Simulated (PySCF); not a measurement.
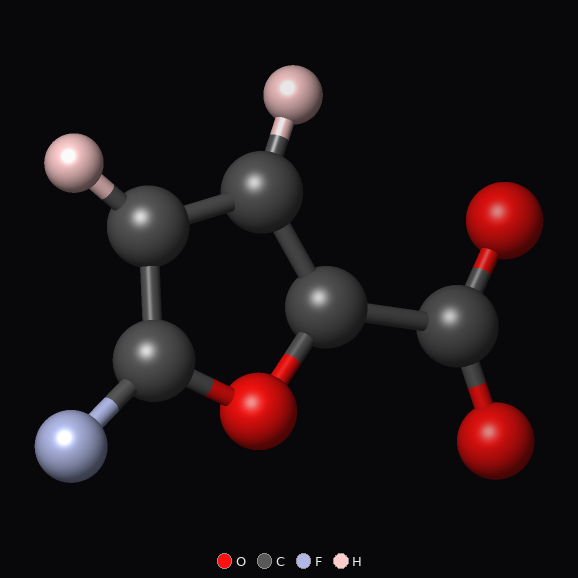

The species has charge −1 and is a spin singlet. Geometry: an end point of a reaction path computed with GFN2-xTB.

Question: Count the atoms of each element.

Answer: C5H2FO3(-), 11 atoms: 5 carbon, 2 hydrogen, 1 fluorine and 3 oxygen.

Question: Write the SMILES.

Answer: O=C([O-])c1ccc(F)o1

Question: How many bonds of each kind are drawn?

Answer: 4 C–O, 4 C–C, 2 C–H, 1 C–F.

Question: Does it have rings?

Answer: Independent rings (smallest set): 1 of 5 members, 1 of them aromatic.

The PBE0/pcSseg-1 NMR shielding run behind this (11 atoms in its input) needed 37 s of wall time on one thread (processor not recorded).
